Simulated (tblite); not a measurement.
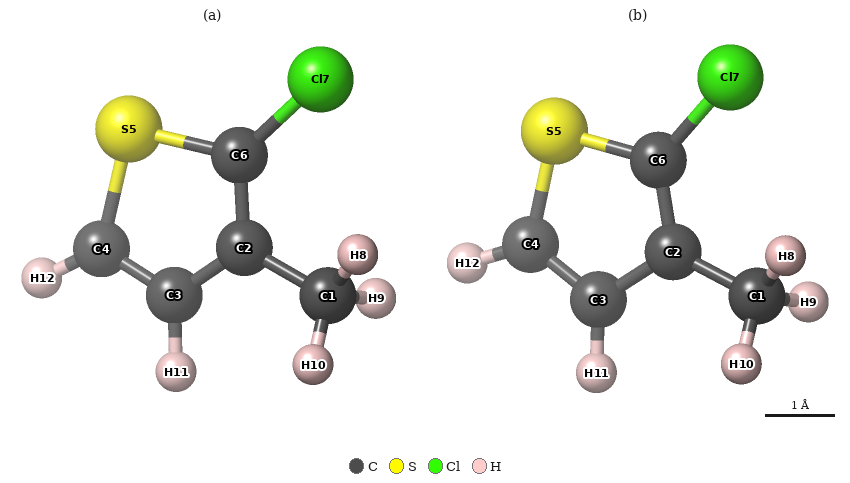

The structure of C₅H₅ClS before (left) and after (right) a relaxation, at one scale.

A ball-and-stick model, seen at a tilt.

Method: GFN2-xTB geometry optimisation, gas phase (tblite). 

Q: Describe what moved and what it gained.

A: The largest move after the best rigid fit is that of Cl7, 0.24 Å. By element the largest moves are Cl 0.24 Å, H 0.22 Å, C 0.12 Å, S 0.04 Å. Near-neighbour distances that change, for instance: S5–C6 1.842 → 1.735 Å, C4–S5 1.824 → 1.721 Å, C2–C3 1.359 → 1.420 Å, C3–H11 1.121 → 1.075 Å. Among the angles between lasting bonds that change: S5–C4–H12 128.6° → 119.2°, C2–C6–S5 104.3° → 113.0°, C3–C2–C6 118.8° → 110.9°. The energy falls by 0.647 eV in 31 geometry steps.

Time and hardware: the GFN2-xTB geometry optimisation behind this (12 atoms in its input) took 0.18 s on one thread of Intel Xeon 6975P-C, with a peak memory of 0.18 GiB. The host was shared with other jobs, which can slow a run.
